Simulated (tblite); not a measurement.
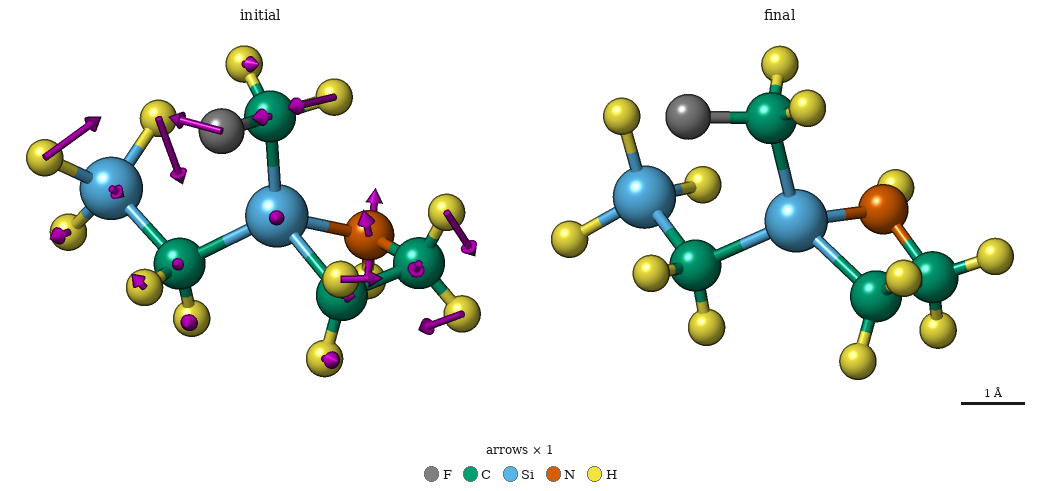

The structure of C₄H₁₂FNSi₂ before (left) and after (right) a relaxation, at one scale. The purple arrows give the displacements, at their true length.

The picture is a ball-and-stick view, seen at a tilt.

Level of theory: GFN2-xTB geometry optimisation, gas phase in tblite. 

Describe what moved and what it gained.

Answer. The atom that moves furthest after the best rigid fit is an H atom (1.49 Å). Largest moves by element: H 1.49 Å, F 0.99 Å, N 0.48 Å, C 0.45 Å, Si 0.33 Å. Among the contacts that change: C–Si 1.848 → 1.923 Å, C–Si 1.831 → 1.898 Å, N–Si 1.761 → 1.724 Å, C–Si 1.868 → 1.902 Å. Bond angles that change, for instance: Si–N–H 117.8° → 136.5°, C–Si–C 118.0° → 108.4°, C–N–H 110.8° → 120.2°. Among other motions, torsion angles change about C–Si by about 45°, C–Si by about 35°, C–C by about 35°. After 171 geometry steps the energy has fallen by 1.504 eV. Cost: 2.7 s on 1 thread of Arm Neoverse N1, on a shared host.
